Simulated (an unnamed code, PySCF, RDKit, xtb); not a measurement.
**C3H6S: from the formula to a structure**

Given the formula C3H6S and nothing else, which arrangement of the atoms is the most stable in the gas at 298.15 K, and what are its properties?

The funnel: GFN2-xTB relaxations, single points with a density functional, relaxations at r2SCAN-D4/def2-SVP, harmonic vibrations, and a last energy at a higher level. All values are calculated.

4 further runs of the same task are left out: 4 set aside as unsound or not needed.

## Step 1: Drawing up candidates

All bonding patterns within simple valence rules are listed by program: one Lewis structure each, at most two rings and one unusual centre or charged pair. O–O, O–halogen and N–halogen bonds and N–N–N chains are not drawn. That gives 38 candidates, of which 1 could not be built in three dimensions.

c003 C=[SH]#CC; c082 C#[SH]=CC; c103 CC1=[SH]C1; c121 [CH]CCS (triplet); c136 C=CCS; c162 C#[SH]1CC1; c190 C#S(=C)C; c223 C/C=C/S; c252 C1CSC1; c253 [CH]C(C)S; c269 CCC#[SH]; c321 C[S@@]1=CC1; c355 C=S=CC; c371 C[C]CS; c381 [CH]C(C)S (triplet); c389 C=[S@@H]1=CC1; c410 C[SH]1C=C1; c474 C[C]CS (triplet); c503 C[C@@H]1CS1; c506 C=S(=C)=C; c522 [CH]CSC (triplet); c562 C[C@@H]1C=[SH]1; c564 C1[C@H]2C[S@@H]12; c565 CCC=S; c587 C=C=[SH]C; c723 SC1CC1; c732 C=C[SH]=C; c746 C=C(C)S; c759 [CH]CCS; c775 C/C=C\S; c823 CC#SC; c827 C#SCC; c881 CC(C)=S; c892 C=S1CC1; c923 [CH]CSC; c975 C=CSC; c991 C1=[SH]CC1.

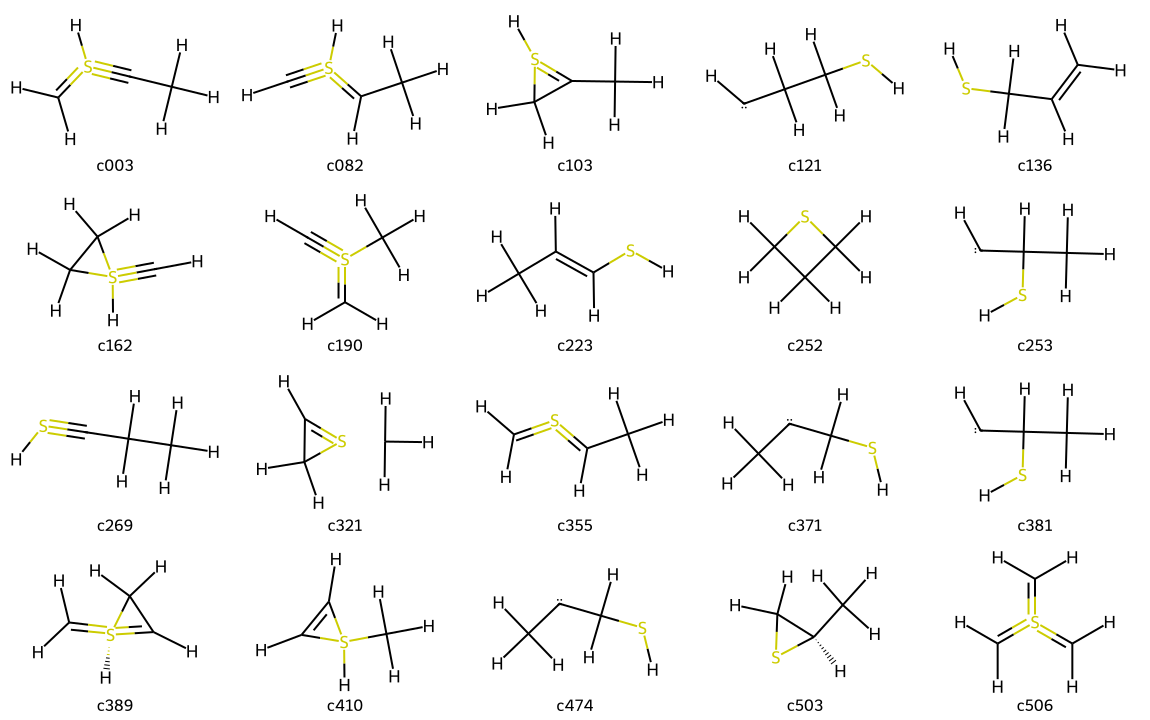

Structural formulas of the candidates (the first 20).

Candidates are built by distance geometry, with a force field where one applies, in up to four conformers (letters a to d). 1 start with atoms placed at random is added, to find patterns that the rules miss.

Q: Predict the outcome of this search (final energies at CCSD(T)/def2-SVP + MP2/def2-TZVPP - MP2/def2-SVP).

| quantity | value |
| --- | --- |
| lowest structure found | CC(C)=S, singlet, C2v |
| next finalist | C=C(C)S, singlet, 2.3 kcal/mol higher in G |
| share at equilibrium, among the finalists | 97.4 % |
| harmonic wavenumbers, lowest and highest (r2SCAN-D4/def2-SVP) | 55 and 3176 cm⁻¹ |
| rotational constants, same geometry | 0.292, 0.1629, 0.1088 cm⁻¹ |
| dipole moment (PBE0/def2-TZVPD) | 2.98 D |
| HOMO energy (PBE0/def2-TZVPD) | -6.32 eV |
| LUMO energy (PBE0/def2-TZVPD) | -1.98 eV |
| HOMO–LUMO gap (PBE0/def2-TZVPD) | 4.34 eV |
| lowest excitation (TD-B3LYP/def2-SVPD) | 2.51 eV (f = 0.000) |
| strongest of the states computed, same level | 5.72 eV (f = 0.253) |
| lowest triplet excitation, same level, Tamm-Dancoff | 2.06 eV |
| vertical ionisation energy | 8.45 eV |
| vertical electron affinity | 0.16 eV |
| vertical triplet less singlet | +2.02 eV |

The search ends on `CC(C)=S`. The margin, 2.3 kcal/mol, is modest. r2SCAN-D4/def2-SVP, r2SCAN-D4/def2-SVP, relaxed, HF/def2-SVP and MP2/def2-SVP already put its bonding pattern lowest among the structures in one piece; GFN2-xTB favours the singlet C[C@@H]1CS1; HF/STO-3G favours the singlet C1CSC1 (c252a, not a finalist). 2 minima inside the window were never screened. The search is not exhaustive (a finite list of starts, one conformer a finalist), so a lower isomer can't be ruled out. Patterns outside the rules of the enumeration were met only by chance.
